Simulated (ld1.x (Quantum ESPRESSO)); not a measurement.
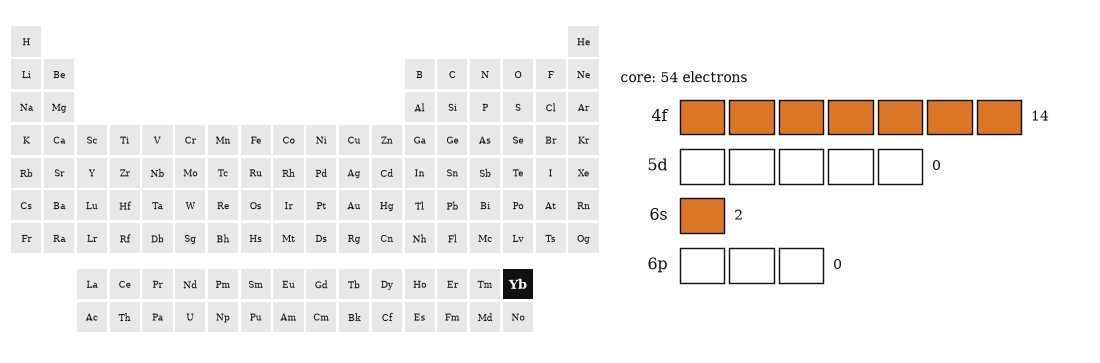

Left, the place of ytterbium in the periodic table; right, the valence shells of the reference configuration: a box for each of the 2l + 1 orbitals, shaded by the share of the shell that is filled, with the electron count at the right.

# Run report: Yb, pseudopotential generation (part 1 of 2)

Ytterbium (Yb, Z = 70), core [Xe], reference valence 4f14 5d0 6s2 6p0, valence charge 16. Computed at this level: TM potential, PW91, scalar-relativistic, made with ld1.x (Quantum ESPRESSO) 7.5.

Results in brief:

- outcome: generated; 4f isn't converged at 400 Ry in the Bessel test; ld1.x warns of wrong node counts
- configuration tests: 1 of 7 tests not solved
- largest excitation error among the tests solved: -11247 meV (all-electron minus pseudo) for 4f12 5d0 6s0 6p0
- range over which the phases arctan(r u′/u) at the test radius agree within 0.05 rad (a looser test near the poles than one of phase shifts): s: up to about 1.0 Ry; p: between about -1.9 and 1.2 Ry; d: up to about 0.9 Ry; f: up to about 0.5 Ry
- hardware: 1 CPU thread, shared host
- wall time: 3.4 s

Notes:

An excitation error of 11247 meV in its own tests makes this a poorly transferable potential. In the spherical-Bessel test 4f stands at 0.096 Ry at the top cutoff of 400 Ry, still falling, against −0.226 Ry all-electron. So the potential is too hard for plane waves up to 400 Ry. No cutoff can be given, and the search for ghost states has no verdict. ld1.x warns that it found 1 node in place of 0 for 4f. It picks states by counting nodes, so it can end on another state than the one meant. In the reference test the levels of these shells still match within 0.00104 Ry.

The input:
```
 &input
   title='Yb', zed=70., rel=1, dft='PW91', iswitch=3,
   config='[Xe] 4f14 5d0 6s2 6p0',
   nld=4, rlderiv=3.85, eminld=-2.0, emaxld=5.0, deld=0.02
 /
 &inputp
   pseudotype=2, tm=.true., lloc=0,
   nlcc=.true., new_core_ps=.true., rcore=0.65,
   file_pseudopw='Yb.UPF', file_wfcaegen='ae.wfc', file_wfcncgen='nc.wfc', file_beta='beta', file_chi='chi'
 /
4
6P  2  1   0.00   0.00  3.00  3.00  0.0
5D  3  2   0.00   0.00  2.50  2.50  0.0
4F  4  3  14.00   0.00  0.65  0.65  0.0
6S  1  0   2.00   0.00  3.55  3.55  0.0
 &test
   configts(1)='4f14 5d0 6s2 6p0'
 /
```

Input of the test run:
```
 &input
   title='Yb', zed=70., rel=1, dft='PW91', iswitch=2,
   config='[Xe] 4f14 5d0 6s2 6p0'
 /
 &test
   file_pseudo='Yb.UPF', nconf=8,
   configts(1)='4f14 5d0 6s2 6p0',
   configts(2)='4f14 5d0 6s1 6p0',
   configts(3)='4f14 5d0 6s0 6p0',
   configts(4)='4f13 5d0 6s0 6p0',
   configts(5)='4f12 5d0 6s0 6p0',
   configts(6)='4f14 5d0.5 6s1.5 6p0',
   configts(7)='4f14 5d0 6s0 6p1',
   configts(8)='4f13 5d0 6s2 6p0'
 /
```

Command:
```bash
ld1.x < Yb.in > Yb.out
```

Log:
```
     Program LD1 v.7.5
     --------------------------- All-electron run ----------------------------

     Yb
     scalar relativistic calculation

     atomic number is 70.00
     dft =PW91   lsd =0 sic =0 latt =0  beta=0.20 tr2=1.0E-14
     Exchange-correlation= PW91
                           (   1   4   2   2   0   0   0)
     mesh =1269 r(mesh) =  99.63413 a.u. xmin = -7.00 dx = 0.01250
     1 Ry =  13.60569312 eV, c = 137.03599908

     n l     nl                  e(Ry)          e(Ha)          e(eV)
     1 0     1S 1( 2.00)     -4501.8854     -2250.9427    -61251.2712
     2 0     2S 1( 2.00)      -762.7324      -381.3662    -10377.5030
     2 1     2P 1( 6.00)      -672.1938      -336.0969     -9145.6621
     3 0     3S 1( 2.00)      -171.9156       -85.9578     -2339.0309
     3 1     3P 1( 6.00)      -144.6286       -72.3143     -1967.7725
     4 0     4S 1( 2.00)       -33.8181       -16.9090      -460.1181
     4 1     4P 1( 6.00)       -24.8628       -12.4314      -338.2754
     3 2     3D 1(10.00)      -111.4198       -55.7099     -1515.9436
     5 0     5S 1( 2.00)        -4.0414        -2.0207       -54.9858
     5 1     5P 1( 6.00)        -2.0195        -1.0097       -27.4766
     4 2     4D 1(10.00)       -13.0810        -6.5405      -177.9762
     4 3     4F 1(14.00)        -0.2258        -0.1129        -3.0724
     5 2     5D 1( 0.00)        -0.0524        -0.0262        -0.7127
     6 0     6S 1( 2.00)        -0.2909        -0.1455        -3.9585
     6 1     6P 1( 0.00)        -0.0839        -0.0419        -1.1413

     final scf error:  8.2E-15 reached in  35 iterations

     Etot =  -28122.618192 Ry,  -14061.309096 Ha, -382627.712936 eV

     Ekin =   30651.312442 Ry,   15325.656221 Ha,  417032.350903 eV
     Encl =  -69228.748514 Ry,  -34614.374257 Ha, -941905.107566 eV
     Eh   =   11043.392312 Ry,    5521.696156 Ha,  150253.006832 eV
     Exc  =    -588.574432 Ry,    -294.287216 Ha,   -8007.963104 eV

     normalization and overlap integrals

     s(1S/1S) =  1.000000  <r> =   0.0197  <r2> =    0.0005  r(max) =   0.0123
     s(2S/2S) =  1.000000  <r> =   0.0833  <r2> =    0.0082  r(max) =   0.0708
     s(2P/2P) =  1.000000  <r> =   0.0741  <r2> =    0.0067  r(max) =   0.0572
     s(3S/3S) =  1.000000  <r> =   0.2167  <r2> =    0.0537  r(max) =   0.1997
     s(3P/3P) =  1.000000  <r> =   0.2162  <r2> =    0.0542  r(max) =   0.1972
     s(4S/4S) =  1.000000  <r> =   0.4878  <r2> =    0.2687  r(max) =   0.4557
     s(4P/4P) =  1.000000  <r> =   0.5182  <r2> =    0.3057  r(max) =   0.4790
     s(3D/3D) =  1.000000  <r> =   0.1961  <r2> =    0.0451  r(max) =   0.1595
     s(5S/5S) =  1.000000  <r> =   1.2080  <r2> =    1.6462  r(max) =   1.0661
     s(5P/5P) =  1.000000  <r> =   1.4509  <r2> =    2.4077  r(max) =   1.2386
     s(4D/4D) =  1.000000  <r> =   0.5600  <r2> =    0.3643  r(max) =   0.4912
     s(4F/4F) =  1.000001  <r> =   0.7911  <r2> =    0.8858  r(max) =   0.4851
     s(5D/5D) =  1.000000  <r> =   3.9055  <r2> =   20.4688  r(max) =   2.1202
     s(6S/6S) =  1.000000  <r> =   3.9173  <r2> =   17.5820  r(max) =   3.2838
     s(6P/6P) =  1.000000  <r> =   5.8908  <r2> =   40.2597  r(max) =   4.6600

     ------------------------ End of All-electron run ------------------------

     --------------------- Generating NC pseudopotential ---------------------

      Generating local pot.: lloc=0, matching radius rcloc =   3.5500

      Computing core charge for nlcc:

       r > 0.65 : true rho core
      Core charge pseudized with two Bessel functions
      Integrated core pseudo-charge :  35.74

      Wfc   6P  rcut= 3.009  Using Troullier-Martins method

      Wfc   5D  rcut= 2.526  Using Troullier-Martins method

      Wfc   4F  rcut= 0.655  Using Troullier-Martins method

     ------------------- End of pseudopotential generation -------------------

     --------------------------- All-electron run ----------------------------

     Yb
     scalar relativistic calculation

     atomic number is 70.00
     dft =PW91   lsd =0 sic =0 latt =0  beta=0.20 tr2=1.0E-14
     Exchange-correlation= PW91
                           (   1   4   2   2   0   0   0)
     mesh =1269 r(mesh) =  99.63413 a.u. xmin = -7.00 dx = 0.01250
     1 Ry =  13.60569312 eV, c = 137.03599908

     n l     nl                  e(Ry)          e(Ha)          e(eV)
     1 0     1S 1( 2.00)     -4501.8854     -2250.9427    -61251.2712
     2 0     2S 1( 2.00)      -762.7324      -381.3662    -10377.5030
     2 1     2P 1( 6.00)      -672.1938      -336.0969     -9145.6621
     3 0     3S 1( 2.00)      -171.9156       -85.9578     -2339.0309
     3 1     3P 1( 6.00)      -144.6286       -72.3143     -1967.7725
     4 0     4S 1( 2.00)       -33.8181       -16.9090      -460.1181
     4 1     4P 1( 6.00)       -24.8628       -12.4314      -338.2754
     3 2     3D 1(10.00)      -111.4198       -55.7099     -1515.9436
     5 0     5S 1( 2.00)        -4.0414        -2.0207       -54.9858
     5 1     5P 1( 6.00)        -2.0195        -1.0097       -27.4766
     4 2     4D 1(10.00)       -13.0810        -6.5405      -177.9762
     4 3     4F 1(14.00)        -0.2258        -0.1129        -3.0724
     5 2     5D 1( 0.00)        -0.0524        -0.0262        -0.7127
     6 0     6S 1( 2.00)        -0.2909        -0.1455        -3.9585
     6 1     6P 1( 0.00)        -0.0839        -0.0419        -1.1413

     final scf error:  8.2E-15 reached in  35 iterations

     Etot =  -28122.618192 Ry,  -14061.309096 Ha, -382627.712936 eV

     Ekin =   30651.312442 Ry,   15325.656221 Ha,  417032.350903 eV
     Encl =  -69228.748514 Ry,  -34614.374257 Ha, -941905.107566 eV
     Eh   =   11043.392312 Ry,    5521.696156 Ha,  150253.006832 eV
     Exc  =    -588.574432 Ry,    -294.287216 Ha,   -8007.963104 eV

     normalization and overlap integrals

     s(1S/1S) =  1.000000  <r> =   0.0197  <r2> =    0.0005  r(max) =   0.0123
     s(2S/2S) =  1.000000  <r> =   0.0833  <r2> =    0.0082  r(max) =   0.0708
     s(2P/2P) =  1.000000  <r> =   0.0741  <r2> =    0.0067  r(max) =   0.0572
     s(3S/3S) =  1.000000  <r> =   0.2167  <r2> =    0.0537  r(max) =   0.1997
     s(3P/3P) =  1.000000  <r> =   0.2162  <r2> =    0.0542  r(max) =   0.1972
     s(4S/4S) =  1.000000  <r> =   0.4878  <r2> =    0.2687  r(max) =   0.4557
     s(4P/4P) =  1.000000  <r> =   0.5182  <r2> =    0.3057  r(max) =   0.4790
     s(3D/3D) =  1.000000  <r> =   0.1961  <r2> =    0.0451  r(max) =   0.1595
     s(5S/5S) =  1.000000  <r> =   1.2080  <r2> =    1.6462  r(max) =   1.0661
     s(5P/5P) =  1.000000  <r> =   1.4509  <r2> =    2.4077  r(max) =   1.2386
     s(4D/4D) =  1.000000  <r> =   0.5600  <r2> =    0.3643  r(max) =   0.4912
     s(4F/4F) =  1.000001  <r> =   0.7911  <r2> =    0.8858  r(max) =   0.4851
     s(5D/5D) =  1.000000  <r> =   3.9055  <r2> =   20.4688  r(max) =   2.1202
     s(6S/6S) =  1.000000  <r> =   3.9173  <r2> =   17.5820  r(max) =   3.2838
     s(6P/6P) =  1.000000  <r> =   5.8908  <r2> =   40.2597  r(max) =   4.6600

     ------------------------ End of All-electron run ------------------------

     Computing logarithmic derivative in   3.83924

       Warning: n=4, l=3 expected 0 nodes, found 1
       Setting wfc to zero for this iteration
       (This warning will only be printed once per wavefunction)

     Computing logarithmic derivative in   3.83924
     Computing the partial wave expansion
       no projector for channel:   0
     R is outside the sphere for l=    1 j= 0.00
     R is outside the sphere for l=    2 j= 0.00
     R is outside the sphere for l=    3 j= 0.00

     ---------------------- Testing the pseudopotential ----------------------

     Yb
     scalar relativistic calculation

     atomic number is 70.00   valence charge is 16.00
     dft =PW91   lsd =0 sic =0 latt =0  beta=0.20 tr2=1.0E-14
     mesh =1269 r(mesh) =  99.63413 xmin = -7.00 dx = 0.01250

     n l     nl             e AE (Ry)        e PS (Ry)    De AE-PS (Ry)
     4 3     4F   1(14.00)       -0.22581       -0.22477       -0.00104
     3 2     5D   1( 0.00)       -0.05238       -0.05237       -0.00001
     1 0     6S   1( 2.00)       -0.29094       -0.29094       -0.00001
     2 1     6P   1( 0.00)       -0.08388       -0.08388       -0.00000

     eps = 5.1E-15  iter = 17

     Etot =  -28122.618192 Ry,  -14061.309096 Ha, -382627.712936 eV
     Etotps =  -387.143512 Ry,    -193.571756 Ha,   -5267.355820 eV

     Ekin =     683.595433 Ry,     341.797716 Ha,    9300.789675 eV
     Encl =    -433.362563 Ry,    -216.681281 Ha,   -5896.198037 eV
     Ehrt =     253.561314 Ry,     126.780657 Ha,    3449.877426 eV
     Ecxc =    -190.930180 Ry,     -95.465090 Ha,   -2597.737434 eV
     (Ecc =    -133.116170 Ry,     -66.558085 Ha,   -1811.137760 eV)
     Epseu=    -700.007516 Ry,    -350.003758 Ha,   -9524.087450 eV

     ---------------------- End of pseudopotential test ----------------------
```

Output of the test run (extracts):
```
     ---------------------- Testing the pseudopotential ----------------------

     Yb
     scalar relativistic calculation

     atomic number is 70.00   valence charge is 16.00
     dft =PW91   lsd =0 sic =0 latt =0  beta=0.20 tr2=1.0E-14
     mesh =1269 r(mesh) =  99.63413 xmin = -7.00 dx = 0.01250

     n l     nl             e AE (Ry)        e PS (Ry)    De AE-PS (Ry)
     4 3     4F   1(14.00)       -0.22581       -0.22477       -0.00104
     3 2     5D   1( 0.00)       -0.05238       -0.05237       -0.00001
     1 0     6S   1( 2.00)       -0.29094       -0.29094       -0.00001
     2 1     6P   1( 0.00)       -0.08388       -0.08388       -0.00000

     eps = 5.0E-15  iter = 17

     Etot =  -28122.618192 Ry,  -14061.309096 Ha, -382627.712935 eV
     Etotps =  -387.143514 Ry,    -193.571757 Ha,   -5267.355845 eV

     Ekin =     683.595432 Ry,     341.797716 Ha,    9300.789661 eV
     Encl =    -433.362563 Ry,    -216.681282 Ha,   -5896.198045 eV
     Ehrt =     253.561315 Ry,     126.780657 Ha,    3449.877438 eV
     Ecxc =    -190.930180 Ry,     -95.465090 Ha,   -2597.737436 eV
     (Ecc =    -133.116170 Ry,     -66.558085 Ha,   -1811.137760 eV)
     Epseu=    -700.007517 Ry,    -350.003759 Ha,   -9524.087463 eV

     ---------------------- End of pseudopotential test ----------------------

     ---------------------- Testing the pseudopotential ----------------------

     Yb
     scalar relativistic calculation

     atomic number is 70.00   valence charge is 16.00
     dft =PW91   lsd =0 sic =0 latt =0  beta=0.20 tr2=1.0E-14
     mesh =1269 r(mesh) =  99.63413 xmin = -7.00 dx = 0.01250

     n l     nl             e AE (Ry)        e PS (Ry)    De AE-PS (Ry)
     4 3     4F   1(14.00)       -0.72148       -0.71609       -0.00539  !
     3 2     5D   1( 0.00)       -0.47832       -0.47942        0.00110
     1 0     6S   1( 1.00)       -0.68340       -0.68470        0.00131
     2 1     6P   1( 0.00)       -0.40825       -0.40891        0.00066

     eps = 5.8E-15  iter = 15

     Etot =  -28122.135318 Ry,  -14061.067659 Ha, -382621.143101 eV
     Etotps =  -386.660071 Ry,    -193.330036 Ha,   -5260.778270 eV
     dEtot_ae =       0.482874 Ry
     dEtot_ps =       0.483443 Ry,   Delta E=      -0.000569 Ry

     Ekin =     684.264264 Ry,     342.132132 Ha,    9309.889595 eV
     Encl =    -425.448518 Ry,    -212.724259 Ha,   -5788.521974 eV
     Ehrt =     246.015586 Ry,     123.007793 Ha,    3347.212572 eV
     Ecxc =    -190.656582 Ry,     -95.328291 Ha,   -2594.014949 eV
     (Ecc =    -133.116170 Ry,     -66.558085 Ha,   -1811.137760 eV)
     Epseu=    -700.834822 Ry,    -350.417411 Ha,   -9535.343515 eV

     ---------------------- End of pseudopotential test ----------------------

     ---------------------- Testing the pseudopotential ----------------------

     Yb
     scalar relativistic calculation

     atomic number is 70.00   valence charge is 16.00
     dft =PW91   lsd =0 sic =0 latt =0  beta=0.20 tr2=1.0E-14
     mesh =1269 r(mesh) =  99.63413 xmin = -7.00 dx = 0.01250

     n l     nl             e AE (Ry)        e PS (Ry)    De AE-PS (Ry)
     4 3     4F   1(14.00)       -1.30344       -1.30553        0.00209
     3 2     5D   1( 0.00)       -0.99328       -1.00260        0.00931  !
     1 0     6S   1( 0.00)       -1.13779       -1.14697        0.00918  !
     2 1     6P   1( 0.00)       -0.78386       -0.79418        0.01031  !

     eps = 1.1E-15  iter = 13

     Etot =  -28121.232525 Ry,  -14060.616263 Ha, -382608.859976 eV
     Etotps =  -385.752504 Ry,    -192.876252 Ha,   -5248.430195 eV
     dEtot_ae =       1.385667 Ry
     dEtot_ps =       1.391010 Ry,   Delta E=      -0.005343 Ry

     Ekin =     685.239930 Ry,     342.619965 Ha,    9323.164208 eV
     Encl =    -416.066465 Ry,    -208.033233 Ha,   -5660.872648 eV
     Ehrt =     237.494362 Ry,     118.747181 Ha,    3231.275405 eV
     Ecxc =    -190.353313 Ry,     -95.176656 Ha,   -2589.888761 eV
     (Ecc =    -133.116170 Ry,     -66.558085 Ha,   -1811.137760 eV)
     Epseu=    -702.067018 Ry,    -351.033509 Ha,   -9552.108399 eV

     ---------------------- End of pseudopotential test ----------------------

     ---------------------- Testing the pseudopotential ----------------------

     Yb
     scalar relativistic calculation

     atomic number is 70.00   valence charge is 16.00
     dft =PW91   lsd =0 sic =0 latt =0  beta=0.20 tr2=1.0E-14
     mesh =1269 r(mesh) =  99.63413 xmin = -7.00 dx = 0.01250

     n l     nl             e AE (Ry)        e PS (Ry)    De AE-PS (Ry)
     4 3     4F   1(13.00)       -2.65308       -3.05376        0.40068  !
     3 2     5D   1( 0.00)       -1.85121       -1.92629        0.07509  !
     1 0     6S   1( 0.00)       -1.79869       -1.85701        0.05832  !
     2 1     6P   1( 0.00)       -1.33785       -1.40400        0.06615  !

     eps = 8.7E-15  iter =  7

     Etot =  -28119.271147 Ry,  -14059.635574 Ha, -382582.174069 eV
     Etotps =  -383.605263 Ry,    -191.802632 Ha,   -5219.215493 eV
     dEtot_ae =       3.347045 Ry
     dEtot_ps =       3.538251 Ry,   Delta E=      -0.191206 Ry

     Ekin =     662.019340 Ry,     331.009670 Ha,    9007.231978 eV
     Encl =    -393.582763 Ry,    -196.791381 Ha,   -5354.966289 eV
     Ehrt =     213.677193 Ry,     106.838596 Ha,    2907.226309 eV
     Ecxc =    -187.776568 Ry,     -93.888284 Ha,   -2554.830359 eV
     (Ecc =    -133.116170 Ry,     -66.558085 Ha,   -1811.137760 eV)
     Epseu=    -677.942465 Ry,    -338.971232 Ha,   -9223.877132 eV

     ---------------------- End of pseudopotential test ----------------------

     ---------------------- Testing the pseudopotential ----------------------

     Yb
     scalar relativistic calculation

     atomic number is 70.00   valence charge is 16.00
     dft =PW91   lsd =0 sic =0 latt =0  beta=0.20 tr2=1.0E-14
     mesh =1269 r(mesh) =  99.63413 xmin = -7.00 dx = 0.01250

     n l     nl             e AE (Ry)        e PS (Ry)    De AE-PS (Ry)
     4 3     4F   1(12.00)       -4.20884       -5.09058        0.88175  !
     3 2     5D   1( 0.00)       -2.83828       -2.99458        0.15631  !
     1 0     6S   1( 0.00)       -2.54407       -2.74379        0.19972  !
     2 1     6P   1( 0.00)       -1.98715       -2.16216        0.17501  !

     eps = 3.4E-15  iter =  7

     Etot =  -28115.852343 Ry,  -14057.926172 Ha, -382535.658876 eV
     Etotps =  -379.551013 Ry,    -189.775507 Ha,   -5164.054614 eV
     dEtot_ae =       6.765849 Ry
     dEtot_ps =       7.592500 Ry,   Delta E=      -0.826652 Ry

     Ekin =     631.540834 Ry,     315.770417 Ha,    8592.550788 eV
     Encl =    -368.289241 Ry,    -184.144621 Ha,   -5010.830399 eV
     Ehrt =     187.942744 Ry,      93.971372 Ha,    2557.091299 eV
     Ecxc =    -184.632163 Ry,     -92.316082 Ha,   -2512.048556 eV
     (Ecc =    -133.116170 Ry,     -66.558085 Ha,   -1811.137760 eV)
     Epseu=    -646.113187 Ry,    -323.056594 Ha,   -8790.817745 eV

     ---------------------- End of pseudopotential test ----------------------

     ---------------------- Testing the pseudopotential ----------------------

     Yb
     scalar relativistic calculation

     atomic number is 70.00   valence charge is 16.00
     dft =PW91   lsd =0 sic =0 latt =0  beta=0.20 tr2=1.0E-14
     mesh =1269 r(mesh) =  99.63413 xmin = -7.00 dx = 0.01250

     n l     nl             e AE (Ry)        e PS (Ry)    De AE-PS (Ry)
     4 3     4F   1(14.00)       -0.21499       -0.20860       -0.00639  !
     3 2     5D   1( 0.50)       -0.05276       -0.05252       -0.00024
     1 0     6S   1( 1.50)       -0.29208       -0.29243        0.00035
     2 1     6P   1( 0.00)       -0.08900       -0.08932        0.00032

     eps = 4.8E-15  iter = 17

     Etot =  -28122.498837 Ry,  -14061.249419 Ha, -382626.089028 eV
     Etotps =  -387.023907 Ry,    -193.511954 Ha,   -5265.728513 eV
     dEtot_ae =       0.119355 Ry
     dEtot_ps =       0.119607 Ry,   Delta E=      -0.000252 Ry

     Ekin =     683.599271 Ry,     341.799636 Ha,    9300.841907 eV
     Encl =    -433.487987 Ry,    -216.743994 Ha,   -5897.904528 eV
     Ehrt =     253.777956 Ry,     126.888978 Ha,    3452.824993 eV
     Ecxc =    -190.947729 Ry,     -95.473864 Ha,   -2597.976200 eV
     (Ecc =    -133.116170 Ry,     -66.558085 Ha,   -1811.137760 eV)
     Epseu=    -699.965419 Ry,    -349.982709 Ha,   -9523.514684 eV

     ---------------------- End of pseudopotential test ----------------------
```

(Continued in part 2.)
